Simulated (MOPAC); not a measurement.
# Si2H5SClO3 (SMILES O[SiH](O)S[SiH](O)Cl) at PM3

Aim: the adiabatic ionisation energy of Si2H5SClO3 at PM3, from 2 runs. 

Program for the calculation: MOPAC 23.2.5.

2 further runs of the same task are left out: 2 set aside as unsound or not needed.

## 1. Starting point

The species is Si2H5SClO3 (12 atoms), meant as a singlet with charge 0. As SMILES, `O[SiH](O)S[SiH](O)Cl`. All atoms were displaced at random from a relaxed shape. The run starts from this shape.

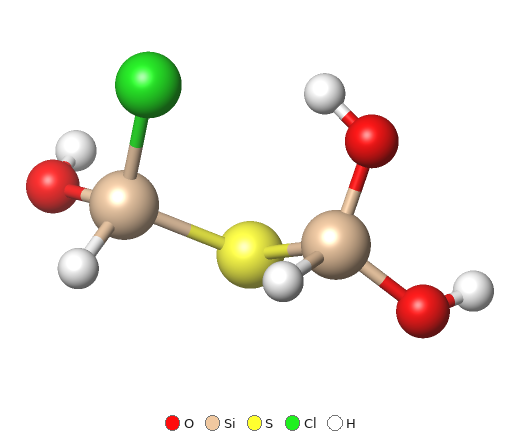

Viewed from a chosen angle; oxygen red, silicon light orange, sulfur yellow, chlorine green, hydrogen white.

## 2. A structure relaxation at PM3

File clh5o3ssi2.mop:

```
PM3 BONDS CYCLES=300 PRECISE GNORM=0.02 DISP EF AUX(PRECISION=9) THREADS=1
ClH5O3SSi2, PM3
O[SiH](O)S[SiH](O)Cl
O -0.783168 1 -2.891267 1 0.405795 1
Si -0.779022 1 -1.281878 1 0.416248 1
O -0.875595 1 -0.767779 1 1.938716 1
S 1.085096 1 -0.611092 1 -0.514148 1
Si 0.533237 1 1.380209 1 -1.022057 1
O 1.855298 1 2.206268 1 -1.476578 1
Cl -0.371122 1 2.280880 1 0.617370 1
H -0.243216 1 -3.369471 1 1.066217 1
H -1.906464 1 -0.844153 1 -0.437289 1
H -0.676610 1 0.179772 1 2.072767 1
H -0.418301 1 1.473723 1 -2.133248 1
H 2.634240 1 2.153172 1 -0.883789 1
```

Command:

```sh
mopac clh5o3ssi2.mop
```

clh5o3ssi2.out:

```text
MOPAC v23.2.5
PM3 CALCULATION RESULTS

 *  PM3        - The PM3 Hamiltonian to be used
 *  PRECISE    - TIGHTER CRITERIA TO BE USED
 *  EF         - USE EF ROUTINE FOR MINIMUM SEARCH
 *  THREADS=1  - MULTI-THREADING NOT USED
 *  CYCLES=    - DO A MAXIMUM OF 300 STEPS
 *  GNORM      - EXIT WHEN GRADIENT NORM DROPS BELOW 0.020
 *  AUX        - OUTPUT AUXILIARY INFORMATION
 *  DISP       - PRINT DISPERSION AND HYDROGEN BOND ENERGIES
 *  BONDS      - FINAL BOND-ORDER MATRIX TO BE PRINTED
PM3 BONDS CYCLES=300 PRECISE GNORM=0.02 DISP EF AUX(PRECISION=9) THREADS=1
 ClH5O3SSi2, PM3
 O[SiH](O)S[SiH](O)Cl
   ATOM   CHEMICAL          X               Y               Z
  NUMBER   SYMBOL      (ANGSTROMS)     (ANGSTROMS)     (ANGSTROMS)

     1       O         -0.78316800  *  -2.89126700  *   0.40579500  *
     2      Si         -0.77902200  *  -1.28187800  *   0.41624800  *
     3       O         -0.87559500  *  -0.76777900  *   1.93871600  *
     4       S          1.08509600  *  -0.61109200  *  -0.51414800  *
     5      Si          0.53323700  *   1.38020900  *  -1.02205700  *
     6       O          1.85529800  *   2.20626800  *  -1.47657800  *
     7      Cl         -0.37112200  *   2.28088000  *   0.61737000  *
     8       H         -0.24321600  *  -3.36947100  *   1.06621700  *
     9       H         -1.90646400  *  -0.84415300  *  -0.43728900  *
    10       H         -0.67661000  *   0.17977200  *   2.07276700  *
    11       H         -0.41830100  *   1.47372300  *  -2.13324800  *
    12       H          2.63424000  *   2.15317200  *  -0.88378900  *

          CARTESIAN COORDINATES

    NO.       ATOM           X           Y           Z

     1         O         -0.7832     -2.8913      0.4058
     2        Si         -0.7790     -1.2819      0.4162
     3         O         -0.8756     -0.7678      1.9387
     4         S          1.0851     -0.6111     -0.5141
     5        Si          0.5332      1.3802     -1.0221
     6         O          1.8553      2.2063     -1.4766
     7        Cl         -0.3711      2.2809      0.6174
     8         H         -0.2432     -3.3695      1.0662
     9         H         -1.9065     -0.8442     -0.4373
    10         H         -0.6766      0.1798      2.0728
    11         H         -0.4183      1.4737     -2.1332
    12         H          2.6342      2.1532     -0.8838

           Empirical Formula: H5 O3 Si2 S Cl  =    12 atoms

      MOLECULAR POINT GROUP   :   C1

      RHF CALCULATION, NO. OF DOUBLY OCCUPIED LEVELS = 22

          Geometry optimization using EF

          DIAGONAL MATRIX USED AS START HESSIAN

 CYCLE:     1 TIME:   0.000 TIME LEFT:  2.00D  GRAD.:   170.508 HEAT: -269.4355
 CYCLE:     2 TIME:   0.008 TIME LEFT:  2.00D  GRAD.:    76.231 HEAT: -276.2349
 CYCLE:     3 TIME:   0.000 TIME LEFT:  2.00D  GRAD.:    66.136 HEAT: -278.3932
 CYCLE:     4 TIME:   0.000 TIME LEFT:  2.00D  GRAD.:    96.937 HEAT: -278.8460
 CYCLE:     5 TIME:   0.008 TIME LEFT:  2.00D  GRAD.:    54.948 HEAT: -280.4215
 CYCLE:     6 TIME:   0.000 TIME LEFT:  2.00D  GRAD.:    73.239 HEAT: -280.4422
 CYCLE:     7 TIME:   0.008 TIME LEFT:  2.00D  GRAD.:    23.980 HEAT: -281.4003
 CYCLE:     8 TIME:   0.000 TIME LEFT:  2.00D  GRAD.:    27.760 HEAT: -281.5537
 CYCLE:     9 TIME:   0.000 TIME LEFT:  2.00D  GRAD.:    27.215 HEAT: -281.8020
 CYCLE:    10 TIME:   0.000 TIME LEFT:  2.00D  GRAD.:    20.274 HEAT: -282.0978
 CYCLE:    11 TIME:   0.008 TIME LEFT:  2.00D  GRAD.:     8.414 HEAT: -282.3492
 CYCLE:    12 TIME:   0.000 TIME LEFT:  2.00D  GRAD.:     7.554 HEAT: -282.5513
 CYCLE:    13 TIME:   0.000 TIME LEFT:  2.00D  GRAD.:     8.506 HEAT: -282.6334
 CYCLE:    14 TIME:   0.000 TIME LEFT:  2.00D  GRAD.:     7.836 HEAT: -282.7186
 CYCLE:    15 TIME:   0.008 TIME LEFT:  2.00D  GRAD.:     7.892 HEAT: -282.8265
 CYCLE:    16 TIME:   0.000 TIME LEFT:  2.00D  GRAD.:     7.074 HEAT: -283.0039
 CYCLE:    17 TIME:   0.000 TIME LEFT:  2.00D  GRAD.:     6.079 HEAT: -283.0803
 CYCLE:    18 TIME:   0.000 TIME LEFT:  2.00D  GRAD.:     4.286 HEAT: -283.1166
 CYCLE:    19 TIME:   0.008 TIME LEFT:  2.00D  GRAD.:     4.787 HEAT: -283.1818
 CYCLE:    20 TIME:   0.000 TIME LEFT:  2.00D  GRAD.:     5.292 HEAT: -283.2323
 CYCLE:    21 TIME:   0.000 TIME LEFT:  2.00D  GRAD.:     5.517 HEAT: -283.3099
 CYCLE:    22 TIME:   0.000 TIME LEFT:  2.00D  GRAD.:     3.544 HEAT: -283.3437
 CYCLE:    23 TIME:   0.008 TIME LEFT:  2.00D  GRAD.:     4.490 HEAT: -283.3799
 CYCLE:    24 TIME:   0.000 TIME LEFT:  2.00D  GRAD.:     2.860 HEAT: -283.3922
 CYCLE:    25 TIME:   0.000 TIME LEFT:  2.00D  GRAD.:     2.680 HEAT: -283.4140
 CYCLE:    26 TIME:   0.000 TIME LEFT:  2.00D  GRAD.:     2.033 HEAT: -283.4356
 CYCLE:    27 TIME:   0.000 TIME LEFT:  2.00D  GRAD.:     1.614 HEAT: -283.4434
 CYCLE:    28 TIME:   0.008 TIME LEFT:  2.00D  GRAD.:     1.208 HEAT: -283.4481
 CYCLE:    29 TIME:   0.000 TIME LEFT:  2.00D  GRAD.:     1.206 HEAT: -283.4523
 CYCLE:    30 TIME:   0.000 TIME LEFT:  2.00D  GRAD.:     1.487 HEAT: -283.4569
 CYCLE:    31 TIME:   0.000 TIME LEFT:  2.00D  GRAD.:     1.975 HEAT: -283.4638
 CYCLE:    32 TIME:   0.008 TIME LEFT:  2.00D  GRAD.:     1.933 HEAT: -283.4736
 CYCLE:    33 TIME:   0.000 TIME LEFT:  2.00D  GRAD.:     2.385 HEAT: -283.4844
 CYCLE:    34 TIME:   0.000 TIME LEFT:  2.00D  GRAD.:     1.569 HEAT: -283.4895
 CYCLE:    35 TIME:   0.000 TIME LEFT:  2.00D  GRAD.:     1.435 HEAT: -283.4953
 CYCLE:    36 TIME:   0.008 TIME LEFT:  2.00D  GRAD.:     1.444 HEAT: -283.5005
 CYCLE:    37 TIME:   0.000 TIME LEFT:  2.00D  GRAD.:     1.872 HEAT: -283.5120
 CYCLE:    38 TIME:   0.000 TIME LEFT:  2.00D  GRAD.:     1.417 HEAT: -283.5170
 CYCLE:    39 TIME:   0.000 TIME LEFT:  2.00D  GRAD.:     1.093 HEAT: -283.5223
 CYCLE:    40 TIME:   0.008 TIME LEFT:  2.00D  GRAD.:     1.202 HEAT: -283.5244
 CYCLE:    41 TIME:   0.000 TIME LEFT:  2.00D  GRAD.:     1.263 HEAT: -283.5304
 CYCLE:    42 TIME:   0.000 TIME LEFT:  2.00D  GRAD.:     1.290 HEAT: -283.5353
 CYCLE:    43 TIME:   0.008 TIME LEFT:  2.00D  GRAD.:     1.318 HEAT: -283.5404
 CYCLE:    44 TIME:   0.000 TIME LEFT:  2.00D  GRAD.:     1.589 HEAT: -283.5449
 CYCLE:    45 TIME:   0.000 TIME LEFT:  2.00D  GRAD.:     2.180 HEAT: -283.5520
 CYCLE:    46 TIME:   0.000 TIME LEFT:  2.00D  GRAD.:     1.713 HEAT: -283.5569
 CYCLE:    47 TIME:   0.008 TIME LEFT:  2.00D  GRAD.:     1.621 HEAT: -283.5654
 CYCLE:    48 TIME:   0.000 TIME LEFT:  2.00D  GRAD.:     2.610 HEAT: -283.5695
 CYCLE:    49 TIME:   0.000 TIME LEFT:  2.00D  GRAD.:     2.797 HEAT: -283.5781
 CYCLE:    50 TIME:   0.000 TIME LEFT:  2.00D  GRAD.:     3.273 HEAT: -283.5906
 CYCLE:    51 TIME:   0.008 TIME LEFT:  2.00D  GRAD.:     2.194 HEAT: -283.5990
 CYCLE:    52 TIME:   0.000 TIME LEFT:  2.00D  GRAD.:     3.400 HEAT: -283.6159
 CYCLE:    53 TIME:   0.000 TIME LEFT:  2.00D  GRAD.:     4.357 HEAT: -283.6272
 CYCLE:    54 TIME:   0.000 TIME LEFT:  2.00D  GRAD.:     4.662 HEAT: -283.6507
 CYCLE:    55 TIME:   0.008 TIME LEFT:  2.00D  GRAD.:     1.389 HEAT: -283.6595
 CYCLE:    56 TIME:   0.000 TIME LEFT:  2.00D  GRAD.:     1.671 HEAT: -283.6619
 CYCLE:    57 TIME:   0.000 TIME LEFT:  2.00D  GRAD.:     0.807 HEAT: -283.6635
 CYCLE:    58 TIME:   0.000 TIME LEFT:  2.00D  GRAD.:     0.614 HEAT: -283.6643
 CYCLE:    59 TIME:   0.008 TIME LEFT:  2.00D  GRAD.:     0.519 HEAT: -283.6658
 CYCLE:    60 TIME:   0.000 TIME LEFT:  2.00D  GRAD.:     0.487 HEAT: -283.6667
 CYCLE:    61 TIME:   0.000 TIME LEFT:  2.00D  GRAD.:     0.458 HEAT: -283.6671
 CYCLE:    62 TIME:   0.000 TIME LEFT:  2.00D  GRAD.:     0.396 HEAT: -283.6673
 CYCLE:    63 TIME:   0.008 TIME LEFT:  2.00D  GRAD.:     0.343 HEAT: -283.6677
 CYCLE:    64 TIME:   0.000 TIME LEFT:  2.00D  GRAD.:     0.344 HEAT: -283.6681
 CYCLE:    65 TIME:   0.000 TIME LEFT:  2.00D  GRAD.:     0.343 HEAT: -283.6684
 CYCLE:    66 TIME:   0.000 TIME LEFT:  2.00D  GRAD.:     0.357 HEAT: -283.6687
 CYCLE:    67 TIME:   0.008 TIME LEFT:  2.00D  GRAD.:     0.406 HEAT: -283.6691
 CYCLE:    68 TIME:   0.000 TIME LEFT:  2.00D  GRAD.:     0.498 HEAT: -283.6699
 CYCLE:    69 TIME:   0.000 TIME LEFT:  2.00D  GRAD.:     0.585 HEAT: -283.6710
 CYCLE:    70 TIME:   0.000 TIME LEFT:  2.00D  GRAD.:     0.519 HEAT: -283.6716
 CYCLE:    71 TIME:   0.008 TIME LEFT:  2.00D  GRAD.:     0.638 HEAT: -283.6723
 CYCLE:    72 TIME:   0.000 TIME LEFT:  2.00D  GRAD.:     0.522 HEAT: -283.6727
 CYCLE:    73 TIME:   0.000 TIME LEFT:  2.00D  GRAD.:     0.905 HEAT: -283.6741
 CYCLE:    74 TIME:   0.000 TIME LEFT:  2.00D  GRAD.:     0.731 HEAT: -283.6746
 CYCLE:    75 TIME:   0.008 TIME LEFT:  2.00D  GRAD.:     0.482 HEAT: -283.6758
 CYCLE:    76 TIME:   0.000 TIME LEFT:  2.00D  GRAD.:     0.451 HEAT: -283.6765
 CYCLE:    77 TIME:   0.000 TIME LEFT:  2.00D  GRAD.:     1.148 HEAT: -283.6776
 CYCLE:    78 TIME:   0.000 TIME LEFT:  2.00D  GRAD.:     0.576 HEAT: -283.6791
 CYCLE:    79 TIME:   0.008 TIME LEFT:  2.00D  GRAD.:     0.520 HEAT: -283.6795
 CYCLE:    80 TIME:   0.000 TIME LEFT:  2.00D  GRAD.:     1.855 HEAT: -283.6832
 CYCLE:    81 TIME:   0.000 TIME LEFT:  2.00D  GRAD.:     1.989 HEAT: -283.6857
 CYCLE:    82 TIME:   0.000 TIME LEFT:  2.00D  GRAD.:     3.688 HEAT: -283.6912
 CYCLE:    83 TIME:   0.008 TIME LEFT:  2.00D  GRAD.:     0.876 HEAT: -283.6967
 CYCLE:    84 TIME:   0.000 TIME LEFT:  2.00D  GRAD.:     0.606 HEAT: -283.6995
 CYCLE:    85 TIME:   0.000 TIME LEFT:  2.00D  GRAD.:     0.799 HEAT: -283.7017
 CYCLE:    86 TIME:   0.008 TIME LEFT:  2.00D  GRAD.:     1.176 HEAT: -283.7032
 CYCLE:    87 TIME:   0.000 TIME LEFT:  2.00D  GRAD.:     0.631 HEAT: -283.7045
 CYCLE:    88 TIME:   0.000 TIME LEFT:  2.00D  GRAD.:     0.674 HEAT: -283.7060
 CYCLE:    89 TIME:   0.000 TIME LEFT:  2.00D  GRAD.:     0.745 HEAT: -283.7070
 CYCLE:    90 TIME:   0.008 TIME LEFT:  2.00D  GRAD.:     2.025 HEAT: -283.7052
 CYCLE:    91 TIME:   0.000 TIME LEFT:  2.00D  GRAD.:     0.449 HEAT: -283.7076
 CYCLE:    92 TIME:   0.000 TIME LEFT:  2.00D  GRAD.:     0.542 HEAT: -283.7080
 CYCLE:    93 TIME:   0.008 TIME LEFT:  2.00D  GRAD.:     0.267 HEAT: -283.7084
 CYCLE:    94 TIME:   0.000 TIME LEFT:  2.00D  GRAD.:     0.396 HEAT: -283.7086
 CYCLE:    95 TIME:   0.000 TIME LEFT:  2.00D  GRAD.:     0.149 HEAT: -283.7088
 CYCLE:    96 TIME:   0.000 TIME LEFT:  2.00D  GRAD.:     0.202 HEAT: -283.7088
 CYCLE:    97 TIME:   0.008 TIME LEFT:  2.00D  GRAD.:     0.142 HEAT: -283.7088
 CYCLE:    98 TIME:   0.000 TIME LEFT:  2.00D  GRAD.:     0.108 HEAT: -283.7088
 CYCLE:    99 TIME:   0.000 TIME LEFT:  2.00D  GRAD.:     0.044 HEAT: -283.7089
 CYCLE:   100 TIME:   0.000 TIME LEFT:  2.00D  GRAD.:     0.039 HEAT: -283.7089
 CYCLE:   101 TIME:   0.000 TIME LEFT:  2.00D  GRAD.:     0.086 HEAT: -283.7089
 CYCLE:   102 TIME:   0.008 TIME LEFT:  2.00D  GRAD.:     0.321 HEAT: -283.7088
 CYCLE:   103 TIME:   0.000 TIME LEFT:  2.00D  GRAD.:     0.135 HEAT: -283.7089
 CYCLE:   104 TIME:   0.000 TIME LEFT:  2.00D  GRAD.:     0.116 HEAT: -283.7089
 CYCLE:   105 TIME:   0.008 TIME LEFT:  2.00D  GRAD.:     0.083 HEAT: -283.7089
 CYCLE:   106 TIME:   0.000 TIME LEFT:  2.00D  GRAD.:     0.032 HEAT: -283.7089
 CYCLE:   107 TIME:   0.000 TIME LEFT:  2.00D  GRAD.:     0.027 HEAT: -283.7089
 CYCLE:   108 TIME:   0.000 TIME LEFT:  2.00D  GRAD.:     0.122 HEAT: -283.7089
 CYCLE:   109 TIME:   0.008 TIME LEFT:  2.00D  GRAD.:     0.016 HEAT: -283.7089

     GRADIENT =  0.01620 IS LESS THAN CUTOFF =  0.02000

 -------------------------------------------------------------------------------
 PM3 BONDS CYCLES=300 PRECISE GNORM=0.02 DISP EF AUX(PRECISION=9) THREADS=1
 ClH5O3SSi2, PM3
 O[SiH](O)S[SiH](O)Cl

     GEOMETRY OPTIMISED USING EIGENVECTOR FOLLOWING (EF).
     SCF FIELD WAS ACHIEVED

                              PM3 CALCULATION

          FINAL HEAT OF FORMATION =       -283.70894 KCAL/MOL =   -1187.03822 KJ/MOL

          TOTAL ENERGY            =     -37185.20365 KCAL/MOL = ELECTRONIC ENERGY + CORE-CORE REPULSION
          ENERGY OF ATOMS         =      36901.49471 KCAL/MOL
                              SUM =       -283.70894 KCAL/MOL
          DISPERSION ENERGY       =          0.00000 KCAL/MOL
                              SUM =       -283.70894 KCAL/MOL = FINAL HEAT OF FORMATION

          TOTAL ENERGY            =      -1612.50305 EV
          ELECTRONIC ENERGY       =      -5203.20676 EV
          CORE-CORE REPULSION     =       3590.70371 EV
          COSMO AREA              =        170.67 SQUARE ANGSTROMS
          COSMO VOLUME            =        177.88 CUBIC ANGSTROMS

          GRADIENT NORM           =          0.01620          =       0.00468 PER ATOM
          IONIZATION POTENTIAL    =          8.936606 EV
          HOMO LUMO ENERGIES (EV) =         -8.937 -1.415
          NO. OF FILLED LEVELS    =         22
          MOLECULAR WEIGHT        =        176.7217         POINT GROUP:  C1

          MOLECULAR DIMENSIONS (Angstroms)

            Atom       Atom       Distance
            H     8    O     6     6.51961
            H    11    H    10     3.88069
            H     9    H    12     3.19472

          SCF CALCULATIONS        =        113

          WALL-CLOCK TIME         =      0.234 SECONDS
          COMPUTATION TIME        =      0.231 SECONDS

   ATOM   CHEMICAL          X               Y               Z
  NUMBER   SYMBOL      (ANGSTROMS)     (ANGSTROMS)     (ANGSTROMS)

     1       O         -0.93929909  *  -2.83835046  *   0.68499417  *
     2      Si         -0.78044780  *  -1.17645213  *   0.48168138  *
     3       O         -0.46958834  *  -0.61362146  *   2.03576010  *
     4       S          1.02362184  *  -0.76290304  *  -0.93705067  *
     5      Si          0.64917935  *   1.40141447  *  -1.20534336  *
     6       O          1.96977990  *   2.40894978  *  -1.01550696  *
     7      Cl         -0.67440822  *   1.90775207  *   0.42230835  *
     8       H         -0.30833960  *  -3.26673641  *   1.24325718  *
     9       H         -2.00911223  *  -0.66100010  *  -0.22209492  *
    10       H         -0.72493024  *   0.26610245  *   2.27410446  *
    11       H         -0.05647783  *   1.77555267  *  -2.47166419  *
    12       H          2.57778121  *   2.24728281  *  -0.31084804  *

                             CARTESIAN COORDINATES

   1    O       -0.939299087    -2.838350459     0.684994169
   2   Si       -0.780447805    -1.176452128     0.481681381
   3    O       -0.469588342    -0.613621462     2.035760101
   4    S        1.023621836    -0.762903042    -0.937050666
   5   Si        0.649179345     1.401414469    -1.205343357
   6    O        1.969779897     2.408949777    -1.015506956
   7   Cl       -0.674408218     1.907752072     0.422308355
   8    H       -0.308339601    -3.266736407     1.243257179
   9    H       -2.009112226    -0.661000105    -0.222094923
  10    H       -0.724930236     0.266102450     2.274104464
  11    H       -0.056477834     1.775552672    -2.471664190
  12    H        2.577781215     2.247282807    -0.310848044

           Empirical Formula: H5 O3 Si2 S Cl  =    12 atoms

      MOLECULAR POINT GROUP   :   C1

                  EIGENVALUES
 -55.24590 -36.28093 -35.95188 -35.50781 -25.03717 -17.68703 -17.29881 -16.99478
 -15.01736 -14.78941 -14.08843 -13.86969 -13.11514 -12.84056 -12.05874 -11.69381
 -11.40553 -11.08003 -10.75697 -10.29875  -9.64543  -8.93661  -1.41485  -1.01030
   0.16414   0.93465   1.31758   1.43435   1.66765   2.08117   5.02259   5.34290
   5.68264

              NET ATOMIC CHARGES AND DIPOLE CONTRIBUTIONS

  ATOM NO.   TYPE          CHARGE      No. of ELECS.   s-Pop       p-Pop
    1          O          -0.457315        6.4573     1.75628     4.70103
    2         Si           0.950381        3.0496     0.92669     2.12293
    3          O          -0.499817        6.4998     1.75903     4.74079
    4          S          -0.487727        6.4877     1.93743     4.55030
    5         Si           0.918328        3.0817     0.95680     2.12488
    6          O          -0.474819        6.4748     1.75195     4.72287
    7         Cl          -0.411088        7.4111     1.97299     5.43810
    8          H           0.209072        0.7909     0.79093
    9          H          -0.093843        1.0938     1.09384
   10          H           0.228534        0.7715     0.77147
   11          H          -0.097912        1.0979     1.09791
   12          H           0.216207        0.7838     0.78379
 DIPOLE           X         Y         Z       TOTAL
 POINT-CHG.    -0.564    -0.146    -1.148     1.287
 HYBRID         0.485     0.893     1.395     1.726
 SUM           -0.078     0.747     0.247     0.790

          ATOMIC ORBITAL ELECTRON POPULATIONS

     Atom    s        px        py        pz
    1  O   1.75628   1.60143   1.40326   1.69635
    2 Si   0.92669   0.77742   0.65537   0.69014
    3  O   1.75903   1.84946   1.39669   1.49464
    4  S   1.93743   1.58765   1.24831   1.71434
    5 Si   0.95680   0.64514   0.73263   0.74711
    6  O   1.75195   1.46368   1.68600   1.57319
    7 Cl   1.97299   1.80529   1.93696   1.69584
    8  H   0.79093
    9  H   1.09384
   10  H   0.77147
   11  H   1.09791
   12  H   0.78379

          BONDING CONTRIBUTION OF EACH M.O.

  0.1495  0.9799  0.9739  0.9610  0.5663  1.8349  1.8449  1.6915  1.2875  1.2343
  1.1450  1.4155  0.6763  0.8759  0.9008  0.9307  0.6194  0.6429  0.2494  0.8295
  1.0160  0.3405 -2.1601 -2.0480 -1.8664 -1.8131 -1.9646 -1.7610 -1.9593 -1.8951
 -1.8977 -1.8984 -1.9019

            (VALENCIES)   BOND ORDERS

     1  O     (2.038)     2 Si 0.983     8  H 0.936     4  S 0.049     3  O 0.040    10  H 0.011

     2 Si     (3.692)     1  O 0.983     3  O 0.954     9  H 0.937     4  S 0.763     7 Cl 0.025     5 Si 0.013

     3  O     (2.010)     2 Si 0.954    10  H 0.920     4  S 0.059     1  O 0.040     9  H 0.021     7 Cl 0.011

     4  S     (1.970)     5 Si 0.968     2 Si 0.763     3  O 0.059     6  O 0.051     1  O 0.049     7 Cl 0.042
                         11  H 0.017     9  H 0.016

     5 Si     (3.680)     6  O 0.988     4  S 0.968    11  H 0.943     7 Cl 0.750     2 Si 0.013

     6  O     (2.034)     5 Si 0.988    12  H 0.932     7 Cl 0.052     4  S 0.051

     7 Cl     (0.904)     5 Si 0.750     6  O 0.052     4  S 0.042     2 Si 0.025    11  H 0.011     3  O 0.011

     8  H     (0.956)     1  O 0.936     9  H 0.013

     9  H     (0.991)     2 Si 0.937     3  O 0.021     4  S 0.016     8  H 0.013

    10  H     (0.948)     3  O 0.920     1  O 0.011

    11  H     (0.990)     5 Si 0.943     4  S 0.017    12  H 0.014     7 Cl 0.011

    12  H     (0.953)     6  O 0.932    11  H 0.014

 *                    *
 * JOB ENDED NORMALLY *
 *                    *

 TOTAL JOB TIME:             0.23 SECONDS

 == MOPAC DONE ==
```

Run time: 0.26 s. Hardware: 1 thread of Arm Neoverse V2, shared host.

The path in brief:

| step | energy from the first frame kept (eV) | largest force (eV/Å) |
| --- | --- | --- |
| 0 | 0.0000 | 3.8125 |
| 5 | -0.4773 | 2.1170 |
| 10 | -0.5600 | 0.2260 |
| 15 | -0.5884 | 0.1204 |
| 20 | -0.6017 | 0.1396 |
| 25 | -0.6071 | 0.0476 |
| 30 | -0.6083 | 0.0454 |
| 35 | -0.6099 | 0.0270 |
| 40 | -0.6112 | 0.0234 |
| 45 | -0.6124 | 0.0342 |
| 50 | -0.6142 | 0.0476 |
| 55 | -0.6169 | 0.0489 |
| 60 | -0.6171 | 0.0090 |
| 65 | -0.6172 | 0.0075 |
| 70 | -0.6174 | 0.0118 |
| 75 | -0.6176 | 0.0126 |
| 80 | -0.6179 | 0.0609 |
| 85 | -0.6187 | 0.0243 |
| 90 | -0.6189 | 0.0109 |
| 95 | -0.6190 | 0.0044 |
| 100 | -0.6190 | 0.0018 |
| 105 | -0.6190 | 0.0009 |
| 108 | -0.6190 | 0.0003 |

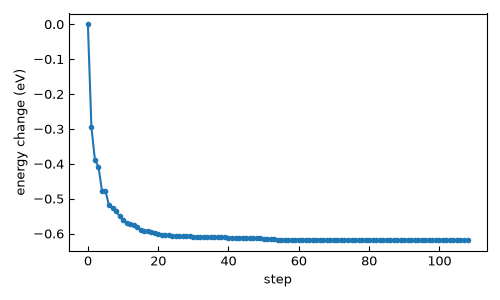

Energy along the run.

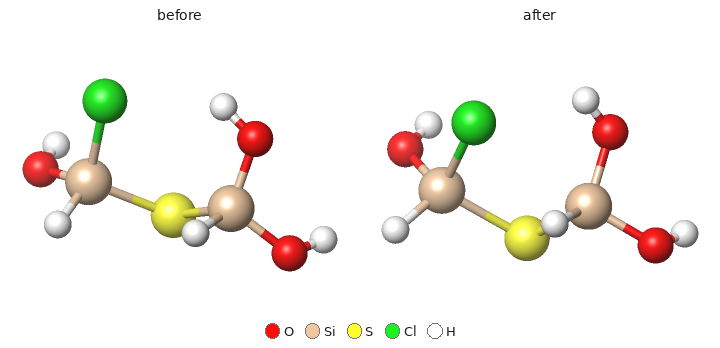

Before and after, at one scale.

After the run. Bond lengths: O1–Si2 1.682 Å, Si2–O3 1.682 Å, Si2–S4 2.332 Å, S4–Si5 2.213 Å, Si5–O6 1.672 Å, Si5–Cl7 2.158 Å, O1–H8 0.945 Å, Si2–H9 1.507 Å, O3–H10 0.947 Å, Si5–H11 1.497 Å, O6–H12 0.945 Å. Some angles: O1–Si2–O3 103.7°, O1–Si2–S4 108.8°, O3–Si2–S4 111.1°, Si2–S4–Si5 96.7°, S4–Si5–O6 116.2°, S4–Si5–Cl7 104.0°, O6–Si5–Cl7 104.9°, O1–Si2–H9 108.5°, O3–Si2–H9 117.9°, S4–Si2–H9 106.6°.

[end of part 1 of 2]
